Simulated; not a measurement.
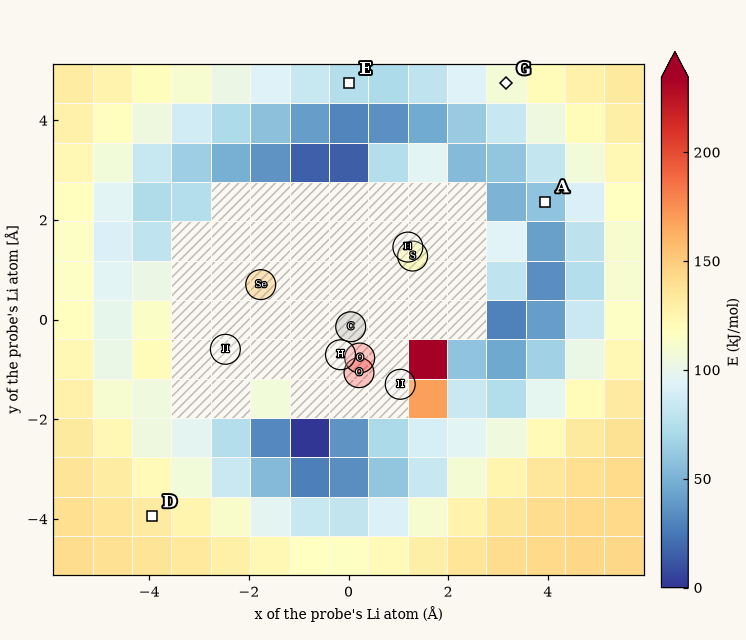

CH₄O₂SSe (SMILES OC(O)(S)[SeH]) with the probe Li+. The probe is moved over the molecule's main plane. Coordinates scanned: (1) x of the probe's Li atom; (2) y of the probe's Li atom. Nothing is relaxed (molecule and probe rigid). The grid has 15 × 13 points. At 42 points there is no value (left out of the scan, as a rule where atoms come close). Points are written as (first, second). Energies: kJ/mol, counted from the lowest grid point. Energies and slopes of some neighbouring points disagree (a jump in structure or state, or too coarse a mesh). Computed with an electronic-structure code, RKS B3LYP-D4/def2-SVP.

Drawn: one coloured cell a grid point, labelled circles for the molecule's atoms, projected on the plane, one colour for all values above the top of the scale, hatched blanks where no value was computed, lettered points.

Rank the lettered points by energy, lowest first.

A (59 kJ/mol), E (74 kJ/mol), G (107 kJ/mol), D (132 kJ/mol).

Timing: a run of the calculation behind this (10 atoms in its input) took 20 min of wall time on one thread of Intel Xeon Platinum 8259CL (Skylake/Cascade Lake). The host was shared, and the program was a development build.
